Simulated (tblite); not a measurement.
**Run report: C4H11AlOS, geometry relaxation (part 1 of 2)**

The run: geometry relaxation of C4H11AlOS. Method and program: GFN2-xTB geometry optimisation, gas phase (tblite 0.8.0).

It belongs to a series of runs on one base structure; here: H on C replaced by OCH3.

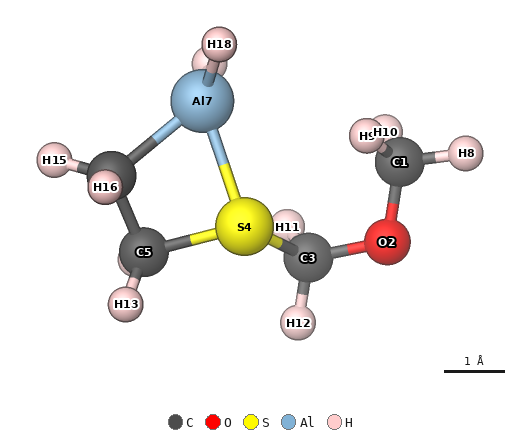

Fig. 1: The structure as given in the input (ball-and-stick view, seen at a tilt; atoms are numbered from 1 in the order of the input). Sticks mark near contacts.

Input
```
{"job": {"kind": "relax", "xc": "GFN2-xTB", "basis": "xTB"}, "charge": 0, "multiplicity": 1}
C      2.435800     0.910400    -0.196700
O      2.388100    -0.274100     0.475800
C      1.272300    -0.978100     0.138300
S     -0.255800    -0.122900     0.482900
C     -1.592600    -1.209900    -0.034300
C     -2.399700    -0.034800    -0.550500
Al    -0.946700     1.172800    -1.181500
H      3.370200     1.437500     0.133100
H      1.571200     1.580200    -0.002200
H      2.550800     0.677700    -1.264500
H      1.280300    -1.220600    -0.957200
H      1.245400    -1.968100     0.650600
H     -2.066800    -1.610600     0.891600
H     -1.291100    -1.968900    -0.780200
H     -3.118900    -0.362600    -1.293100
H     -2.917100     0.425300     0.343000
H     -0.312900     0.864000    -2.580100
H     -1.221300     2.689000    -0.816100
```

The first line tells a small driver script what to run in tblite; the rest is the geometry in Å.

Machine: 1 CPU thread, shared host.

Launched with:
```bash
OMP_NUM_THREADS=1 python <driver script> task.json out
```

Log
```
step      E/eV     max force
  0    -612.07112    2.891
  1    -612.46871    1.851
  2    -612.73885    0.923
  3    -612.89865    0.802
  4    -612.98644    0.634
  5    -613.03643    0.461
  6    -613.08526    0.432
  7    -613.13064    0.470
  8    -613.16815    0.475
  9    -613.19312    0.353
 10    -613.20963    0.347
 11    -613.22159    0.236
 12    -613.23031    0.305
 13    -613.23888    0.252
 14    -613.24765    0.226
 15    -613.25597    0.201
 16    -613.26429    0.252
 17    -613.27339    0.298
 18    -613.28301    0.235
 19    -613.29157    0.231
 20    -613.29804    0.193
 21    -613.30315    0.198
 22    -613.30766    0.167
 23    -613.31129    0.119
 24    -613.31387    0.139
 25    -613.31592    0.151
 26    -613.31806    0.136
 27    -613.32029    0.131
 28    -613.32220    0.141
 29    -613.32383    0.135
 30    -613.32549    0.105
 31    -613.32728    0.115
 32    -613.32906    0.100
 33    -613.33052    0.079
 34    -613.33166    0.085
 35    -613.33271    0.070
 36    -613.33366    0.062
 37    -613.33435    0.050
 38    -613.33480    0.043
 39    -613.33514    0.044
 40    -613.33546    0.037
 41    -613.33579    0.039
 42    -613.33615    0.047
 43    -613.33657    0.050
 44    -613.33703    0.054
 45    -613.33747    0.048
 46    -613.33782    0.039
 47    -613.33810    0.037
 48    -613.33840    0.035
 49    -613.33876    0.050
 50    -613.33920    0.065
 51    -613.33968    0.057
 52    -613.34021    0.051
 53    -613.34077    0.053
 54    -613.34138    0.055
 55    -613.34196    0.062
 56    -613.34244    0.050
 57    -613.34280    0.048
 58    -613.34311    0.042
 59    -613.34343    0.044
 60    -613.34376    0.045
 61    -613.34404    0.040
 62    -613.34424    0.030
 63    -613.34440    0.034
 64    -613.34457    0.036
 65    -613.34473    0.035
 66    -613.34487    0.032
 67    -613.34500    0.034
 68    -613.34513    0.034
 69    -613.34530    0.039
 70    -613.34549    0.053
 71    -613.34567    0.041
 72    -613.34581    0.026
 73    -613.34593    0.022
 74    -613.34603    0.034
 75    -613.34613    0.033
 76    -613.34621    0.023
 77    -613.34627    0.025
 78    -613.34632    0.019
 79    -613.34636    0.014
 80    -613.34640    0.014
 81    -613.34643    0.014
 82    -613.34645    0.012
 83    -613.34647    0.011
 84    -613.34649    0.009
```

Trajectory as extended XYZ (Å, eV, eV/Å), 27 of the 85 frames kept, from step=0 to step=84
```
18
Properties=species:S:1:pos:R:3:forces:R:3 step=0 energy=-612.07112
C     2.4358    0.9104   -0.1967    1.4550   1.6140  -0.5940
O     2.3881   -0.2741    0.4758   -0.0440  -0.8940   1.3820
C     1.2723   -0.9781    0.1383    0.6440  -2.1520  -0.8600
S    -0.2558   -0.1229    0.4829    1.1210  -0.5930   2.5140
C    -1.5926   -1.2099   -0.0343   -0.2550   0.0630   0.6190
C    -2.3997   -0.0348   -0.5505   -1.5680   0.2750  -0.5360
Al   -0.9467    1.1728   -1.1815   -0.9550   1.9610  -1.8970
H     3.3702    1.4375    0.1331   -0.7550  -0.3520  -0.2000
H     1.5712    1.5802   -0.0022    0.2450  -0.1770  -0.1830
H     2.5508    0.6777   -1.2645   -0.2650   0.4510  -0.2280
H     1.2803   -1.2206   -0.9572   -0.0630   0.2060   0.2180
H     1.2454   -1.9681    0.6506    0.2230   0.6440   0.0720
H    -2.0668   -1.6106    0.8916    0.5670  -0.3730  -0.7570
H    -1.2911   -1.9689   -0.7802   -0.1700   0.4200   0.5490
H    -3.1189   -0.3626   -1.2931   -0.8630  -0.1640   0.2350
H    -2.9171    0.4253    0.3430   -0.0740  -0.4050  -0.8520
H    -0.3129    0.8640   -2.5801    0.3080  -0.1820   0.3480
H    -1.2213    2.6890   -0.8161    0.4470  -0.3410   0.1700
18
Properties=species:S:1:pos:R:3:forces:R:3 step=3 energy=-612.89865
C     2.4753    0.9345   -0.2125   -0.1660  -0.5270   0.2140
O     2.3865   -0.2906    0.5209    0.1720   0.2340  -0.4970
C     1.3190   -1.0523    0.1055   -0.0650   0.4410   0.3750
S    -0.2004   -0.1616    0.6297   -0.2320  -0.1700   0.1740
C    -1.6039   -1.1670   -0.0167    0.0950   0.4240  -0.0240
C    -2.4526   -0.0255   -0.5909    0.1360  -0.0690  -0.3350
Al   -1.0272    1.2586   -1.2737   -0.5980  -0.5230   0.1100
H     3.3624    1.4368    0.1330    0.2990   0.1110   0.0680
H     1.5957    1.5685   -0.0175    0.1160  -0.0100  -0.0840
H     2.5376    0.7101   -1.2806    0.0370   0.1300  -0.0700
H     1.2787   -1.2151   -0.9705    0.0420  -0.0460  -0.2590
H     1.2674   -1.9682    0.6697    0.3880  -0.4730   0.0900
H    -2.0398   -1.6461    0.8577   -0.0830  -0.1580  -0.0310
H    -1.2984   -1.9335   -0.7394    0.1770   0.3790   0.1610
H    -3.2012   -0.3862   -1.2856   -0.5640  -0.3280   0.1240
H    -2.9392    0.4081    0.2936   -0.3810   0.1680  -0.2320
H    -0.2824    0.8516   -2.5622    0.3370  -0.0410   0.0430
H    -1.1862    2.6843   -0.8018    0.2910   0.4590   0.1710
18
Properties=species:S:1:pos:R:3:forces:R:3 step=6 energy=-613.08526
C     2.4885    0.9180   -0.2112    0.1410   0.3120  -0.1610
O     2.4051   -0.2926    0.4984    0.0490  -0.2450  -0.0700
C     1.3281   -1.0570    0.1201   -0.1230  -0.1000  -0.0030
S    -0.2020   -0.1928    0.7111   -0.1760   0.2200  -0.2450
C    -1.6036   -1.1196   -0.0043   -0.1720  -0.2300   0.0120
C    -2.4862   -0.0325   -0.6338   -0.3450  -0.1930   0.1750
Al   -1.1172    1.2569   -1.3082    0.2210   0.0410   0.1560
H     3.3812    1.4395    0.1359   -0.0300  -0.1510  -0.0640
H     1.6171    1.5619   -0.0305   -0.0360   0.0050   0.0770
H     2.5383    0.7374   -1.2916    0.1360  -0.0160  -0.0030
H     1.2797   -1.2137   -0.9803   -0.1250   0.0570   0.4010
H     1.3256   -2.0039    0.6767    0.2980   0.1590  -0.2560
H    -2.0402   -1.6701    0.8343   -0.2410   0.1520  -0.0180
H    -1.2741   -1.8760   -0.7110    0.3510   0.1390  -0.2080
H    -3.2896   -0.4352   -1.2629    0.0250  -0.3050   0.1680
H    -2.9887    0.4217    0.2380   -0.1880   0.2390  -0.1720
H    -0.2346    0.8428   -2.5423    0.0450   0.0290   0.2360
H    -1.1361    2.7214   -0.7794    0.1710  -0.1110  -0.0240
18
Properties=species:S:1:pos:R:3:forces:R:3 step=10 energy=-613.20963
C     2.5043    0.9273   -0.2275   -0.0140  -0.1150  -0.0050
O     2.4234   -0.3079    0.4625   -0.0470   0.1970   0.0820
C     1.3191   -1.0504    0.1371    0.0840   0.1420  -0.0640
S    -0.2345   -0.1675    0.7062    0.0750  -0.0030   0.0090
C    -1.6302   -1.1197   -0.0038    0.0480   0.1580  -0.0100
C    -2.5445   -0.0608   -0.6400    0.0630   0.1190  -0.1370
Al   -1.1278    1.2428   -1.2845    0.0700  -0.0280   0.0800
H     3.4011    1.4215    0.1305    0.0620   0.0100   0.0000
H     1.6269    1.5584   -0.0240    0.0790  -0.0190   0.0010
H     2.5657    0.7526   -1.3052    0.0410   0.0420  -0.0790
H     1.2465   -1.2059   -0.9418   -0.2340   0.0170  -0.2550
H     1.4046   -2.0084    0.6474   -0.1490   0.0180   0.1550
H    -2.0876   -1.6665    0.8222    0.0000  -0.0900  -0.0680
H    -1.2029   -1.8154   -0.7293   -0.1260   0.0430   0.0300
H    -3.3433   -0.5293   -1.2221    0.0040  -0.1590   0.0210
H    -3.0567    0.4720    0.1829   -0.0400  -0.0750   0.0260
H    -0.1974    0.8419   -2.4829    0.0200  -0.0350   0.1960
H    -1.0756    2.7218   -0.7688    0.0620  -0.2230   0.0190
18
Properties=species:S:1:pos:R:3:forces:R:3 step=13 energy=-613.23888
C     2.5130    0.9261   -0.2359    0.0500   0.0840  -0.0120
O     2.4199   -0.2946    0.4656   -0.0250  -0.0990  -0.1490
C     1.3257   -1.0422    0.1283   -0.1880   0.0220  -0.0150
S    -0.2314   -0.1590    0.7100   -0.0860  -0.0220   0.0200
C    -1.6341   -1.1033   -0.0046    0.0640   0.0430   0.0180
C    -2.5578   -0.0562   -0.6545    0.0020  -0.0690   0.0490
Al   -1.1197    1.2385   -1.2708   -0.0810  -0.2270   0.0740
H     3.4116    1.4162    0.1272    0.0470   0.0220  -0.0280
H     1.6395    1.5565   -0.0228    0.0360   0.0790  -0.0710
H     2.5784    0.7614   -1.3180    0.0120  -0.0150   0.0480
H     1.2082   -1.1990   -0.9559    0.0270   0.0630   0.0550
H     1.4037   -1.9970    0.6557   -0.1310   0.1160  -0.0080
H    -2.0984   -1.6743    0.8069    0.0810   0.0610  -0.0970
H    -1.2010   -1.7941   -0.7314   -0.1030   0.0360   0.0000
H    -3.3531   -0.5734   -1.2082    0.1060   0.0360  -0.0020
H    -3.0784    0.4740    0.1694    0.0080  -0.0790  -0.0440
H    -0.1839    0.8354   -2.4401    0.1280  -0.0980   0.0380
H    -1.0508    2.6912   -0.7619    0.0530   0.0460   0.1240
18
Properties=species:S:1:pos:R:3:forces:R:3 step=16 energy=-613.26429
C     2.5260    0.9335   -0.2451    0.0060   0.0220  -0.0250
O     2.4122   -0.2933    0.4445    0.0000  -0.0640  -0.0520
C     1.3025   -1.0241    0.1185   -0.0520   0.0170   0.0130
S    -0.2422   -0.1484    0.7142   -0.0140   0.1350   0.1750
C    -1.6291   -1.0844   -0.0051   -0.0680  -0.1590  -0.0340
C    -2.5677   -0.0619   -0.6600   -0.0560  -0.0600   0.0700
Al   -1.1167    1.2024   -1.2432    0.0800   0.2170  -0.0990
H     3.4302    1.4143    0.1200    0.0000  -0.0290  -0.0090
H     1.6572    1.5690   -0.0328    0.0210   0.1080  -0.0660
H     2.5937    0.7673   -1.3245    0.0130   0.0200  -0.0310
H     1.1731   -1.1827   -0.9640    0.0410   0.0290   0.0650
H     1.3775   -1.9688    0.6627   -0.1150   0.0310  -0.0870
H    -2.0978   -1.6729    0.7824    0.0170  -0.0140   0.1550
H    -1.2139   -1.7713   -0.7382    0.0950  -0.0670  -0.1280
H    -3.3441   -0.6113   -1.1986   -0.0350   0.0280  -0.1320
H    -3.0988    0.4640    0.1543   -0.0510  -0.0050   0.0510
H    -0.1509    0.8114   -2.3910    0.1080  -0.1610   0.0180
H    -1.0200    2.6636   -0.7352    0.0110  -0.0480   0.1170
18
Properties=species:S:1:pos:R:3:forces:R:3 step=19 energy=-613.29157
C     2.5389    0.9427   -0.2587   -0.0480  -0.0900  -0.0460
O     2.4042   -0.2980    0.4128    0.0060   0.1960   0.1230
C     1.2669   -0.9967    0.1122    0.0960   0.1080   0.0590
S    -0.2606   -0.1220    0.7416   -0.0690  -0.0770  -0.0920
C    -1.6295   -1.0860   -0.0088    0.0020  -0.0020   0.0410
C    -2.5815   -0.0753   -0.6570    0.0590   0.0900  -0.1030
Al   -1.1043    1.1893   -1.2282    0.0210   0.0420  -0.0550
H     3.4503    1.4078    0.1111   -0.0270  -0.0770   0.0140
H     1.6808    1.5999   -0.0557    0.0490  -0.0220  -0.0140
H     2.6115    0.7768   -1.3361    0.0170   0.0560  -0.1010
H     1.1418   -1.1595   -0.9653   -0.1280   0.0370  -0.0670
H     1.3259   -1.9363    0.6576   -0.0450  -0.1260  -0.0290
H    -2.0905   -1.6745    0.7810    0.0190  -0.1090   0.1290
H    -1.2155   -1.7581   -0.7619    0.1350   0.0060   0.0780
H    -3.3364   -0.6405   -1.2117   -0.0490   0.0830  -0.0950
H    -3.1269    0.4479    0.1483   -0.0510  -0.0500   0.0490
H    -0.0973    0.7573   -2.3376    0.0140  -0.1000   0.0420
H    -0.9867    2.6315   -0.6849   -0.0010   0.0370   0.0670
18
Properties=species:S:1:pos:R:3:forces:R:3 step=23 energy=-613.31129
C     2.5437    0.9439   -0.2766    0.0190   0.0510   0.0040
O     2.3915   -0.2786    0.4155   -0.0980  -0.0670  -0.0120
C     1.2544   -0.9755    0.1133   -0.0830  -0.0750  -0.0310
S    -0.2796   -0.1155    0.7453    0.0370   0.0520   0.0370
C    -1.6331   -1.0905   -0.0048   -0.0180   0.0060  -0.0020
C    -2.5833   -0.0751   -0.6638   -0.0160  -0.0610   0.0480
Al   -1.0936    1.1876   -1.2258   -0.0020  -0.0250   0.0940
H     3.4578    1.3909    0.1060    0.0320  -0.0020  -0.0280
H     1.7006    1.6174   -0.0747   -0.0350   0.0190  -0.0360
H     2.6236    0.7888   -1.3579   -0.0040  -0.0520   0.0290
H     1.1059   -1.1328   -0.9671    0.0130   0.0830   0.0480
H     1.2874   -1.9293    0.6442    0.0950   0.0220  -0.0470
H    -2.0779   -1.6898    0.7948    0.0010   0.0200  -0.0960
H    -1.1947   -1.7511   -0.7564    0.0380  -0.0120   0.1010
H    -3.3333   -0.6329   -1.2387    0.0360   0.0800  -0.0410
H    -3.1469    0.4244    0.1481    0.0160  -0.0260  -0.0630
H    -0.0632    0.7047   -2.2999   -0.0400  -0.0190   0.0270
H    -0.9681    2.6200   -0.6425    0.0070   0.0040  -0.0320
18
Properties=species:S:1:pos:R:3:forces:R:3 step=26 energy=-613.31806
C     2.5455    0.9468   -0.2824   -0.0410  -0.0500   0.0310
O     2.3767   -0.2749    0.4149    0.0490   0.0290  -0.0140
C     1.2403   -0.9719    0.1123    0.0100   0.0720   0.0060
S    -0.2852   -0.1089    0.7500   -0.0030  -0.0060   0.1360
C    -1.6346   -1.0892   -0.0024    0.0510   0.0030   0.0120
C    -2.5840   -0.0805   -0.6640    0.0300   0.0460  -0.0420
Al   -1.0905    1.1810   -1.2111    0.0330   0.0530   0.0190
H     3.4651    1.3832    0.1005   -0.0100  -0.0020  -0.0150
H     1.7044    1.6255   -0.0867    0.0010   0.0270  -0.0340
H     2.6283    0.7864   -1.3629   -0.0100  -0.0600   0.0380
H     1.0909   -1.1117   -0.9651   -0.0150   0.0140  -0.0930
H     1.2885   -1.9284    0.6328    0.0280  -0.0270  -0.0110
H    -2.0756   -1.6950    0.7890   -0.0660  -0.0140   0.0290
H    -1.1783   -1.7488   -0.7397    0.0270  -0.0470  -0.0270
H    -3.3294   -0.6215   -1.2549    0.0090  -0.0330  -0.0660
H    -3.1554    0.4134    0.1402   -0.0340   0.0190   0.0390
H    -0.0566    0.6827   -2.2801   -0.0610   0.0020   0.0380
H    -0.9589    2.6180   -0.6314    0.0020  -0.0280  -0.0470
18
Properties=species:S:1:pos:R:3:forces:R:3 step=29 energy=-613.32383
C     2.5426    0.9457   -0.2837    0.0130   0.0070  -0.0290
O     2.3679   -0.2703    0.4159    0.0400   0.0150   0.0280
C     1.2301   -0.9640    0.1100    0.0580   0.0200  -0.0010
S    -0.2883   -0.1067    0.7734   -0.0370  -0.1280   0.0230
C    -1.6303   -1.0893    0.0017   -0.0230  -0.0170   0.0110
C    -2.5796   -0.0792   -0.6672    0.0160   0.0170   0.0060
Al   -1.0833    1.1829   -1.1953   -0.0190  -0.0360   0.0010
H     3.4678    1.3767    0.0933   -0.0380   0.0130   0.0050
H     1.7061    1.6359   -0.1021    0.0190  -0.0130  -0.0010
H     2.6292    0.7733   -1.3610   -0.0150  -0.0400  -0.0200
H     1.0781   -1.0894   -0.9730   -0.0240   0.0240   0.0380
H     1.2932   -1.9287    0.6191   -0.0410   0.0340  -0.0540
H    -2.0815   -1.6993    0.7861   -0.0410   0.0320   0.0180
H    -1.1618   -1.7551   -0.7257   -0.0120   0.0420  -0.0140
H    -3.3193   -0.6100   -1.2793    0.0900  -0.0350   0.0150
H    -3.1633    0.4039    0.1380   -0.0020  -0.0170  -0.0200
H    -0.0633    0.6651   -2.2607   -0.0090   0.0110   0.0000
H    -0.9532    2.6149   -0.6306    0.0240   0.0710  -0.0070
18
Properties=species:S:1:pos:R:3:forces:R:3 step=32 energy=-613.32906
C     2.5425    0.9448   -0.2896    0.0380   0.0320  -0.0310
O     2.3666   -0.2632    0.4191   -0.0610  -0.0180   0.0100
C     1.2290   -0.9519    0.1083   -0.0450  -0.0640   0.0140
S    -0.2960   -0.1231    0.8006    0.0460   0.0070  -0.0080
C    -1.6307   -1.0913    0.0067   -0.0570  -0.0190   0.0050
C    -2.5738   -0.0767   -0.6691   -0.0030  -0.0690   0.0600
Al   -1.0785    1.1806   -1.1790    0.0130   0.0540   0.0320
H     3.4663    1.3745    0.0872    0.0290   0.0530  -0.0090
H     1.7114    1.6431   -0.1162   -0.0180  -0.0320   0.0010
H     2.6287    0.7553   -1.3635    0.0000   0.0040  -0.0420
H     1.0613   -1.0648   -0.9752    0.0290   0.0630   0.0720
H     1.2907   -1.9240    0.5991   -0.0040  -0.0300  -0.0170
H    -2.0960   -1.6985    0.7858   -0.0190   0.0030  -0.0250
H    -1.1502   -1.7526   -0.7179   -0.0630   0.0250   0.0080
H    -3.2962   -0.6111   -1.2979    0.0590  -0.0180   0.0130
H    -3.1735    0.3938    0.1322   -0.0030  -0.0250  -0.0420
H    -0.0688    0.6507   -2.2408    0.0330   0.0030  -0.0390
H    -0.9415    2.6208   -0.6309    0.0260   0.0310  -0.0030
18
Properties=species:S:1:pos:R:3:forces:R:3 step=36 energy=-613.33366
C     2.5458    0.9452   -0.2992   -0.0340  -0.0340   0.0190
O     2.3576   -0.2561    0.4239    0.0360   0.0070   0.0130
C     1.2204   -0.9470    0.1120    0.0250   0.0240   0.0120
S    -0.2991   -0.1357    0.8253   -0.0350   0.0290  -0.0010
C    -1.6361   -1.0951    0.0159    0.0340   0.0160   0.0330
C    -2.5666   -0.0811   -0.6648    0.0060   0.0530  -0.0320
Al   -1.0696    1.1865   -1.1579    0.0270  -0.0220  -0.0140
H     3.4693    1.3807    0.0774   -0.0260  -0.0130  -0.0390
H     1.7134    1.6440   -0.1316   -0.0110  -0.0070  -0.0250
H     2.6296    0.7406   -1.3721    0.0200   0.0280   0.0220
H     1.0491   -1.0292   -0.9697   -0.0020  -0.0030  -0.0350
H     1.2888   -1.9302    0.5778    0.0080  -0.0250   0.0080
H    -2.1149   -1.7015    0.7845    0.0010  -0.0410   0.0280
H    -1.1509   -1.7485   -0.7097   -0.0350  -0.0400  -0.0010
H    -3.2650   -0.6171   -1.3164    0.0010  -0.0160  -0.0180
H    -3.1882    0.3793    0.1216   -0.0470  -0.0100   0.0140
H    -0.0682    0.6384   -2.2275    0.0060   0.0380   0.0010
H    -0.9242    2.6332   -0.6308    0.0260   0.0150   0.0140
18
Properties=species:S:1:pos:R:3:forces:R:3 step=39 energy=-613.33514
C     2.5438    0.9429   -0.2996   -0.0050   0.0100  -0.0030
O     2.3582   -0.2552    0.4275    0.0040  -0.0160  -0.0050
C     1.2210   -0.9466    0.1143    0.0120  -0.0030  -0.0140
S    -0.3006   -0.1357    0.8297    0.0090  -0.0150  -0.0080
C    -1.6360   -1.0956    0.0214   -0.0310  -0.0050  -0.0150
C    -2.5640   -0.0784   -0.6642   -0.0170  -0.0190   0.0190
Al   -1.0636    1.1886   -1.1547   -0.0060  -0.0060   0.0060
H     3.4668    1.3832    0.0709   -0.0140  -0.0080   0.0000
H     1.7106    1.6415   -0.1370   -0.0220  -0.0020  -0.0100
H     2.6312    0.7400   -1.3722    0.0020  -0.0110   0.0050
H     1.0493   -1.0212   -0.9697    0.0030  -0.0140   0.0200
H     1.2888   -1.9348    0.5741    0.0050   0.0430  -0.0100
H    -2.1189   -1.7058    0.7871    0.0270   0.0200   0.0050
H    -1.1594   -1.7528   -0.7081    0.0000  -0.0070   0.0310
H    -3.2547   -0.6197   -1.3216    0.0120   0.0200  -0.0070
H    -3.1955    0.3743    0.1203   -0.0200  -0.0080  -0.0220
H    -0.0676    0.6428   -2.2286    0.0170   0.0300  -0.0020
H    -0.9179    2.6386   -0.6308    0.0270  -0.0090   0.0100
```

The GFN2-xTB geometry optimisation behind this (18 atoms in its input) took 1.1 s of wall time on one thread of Arm Neoverse N1, with a peak memory of 0.18 GiB. The machine was shared with other jobs.
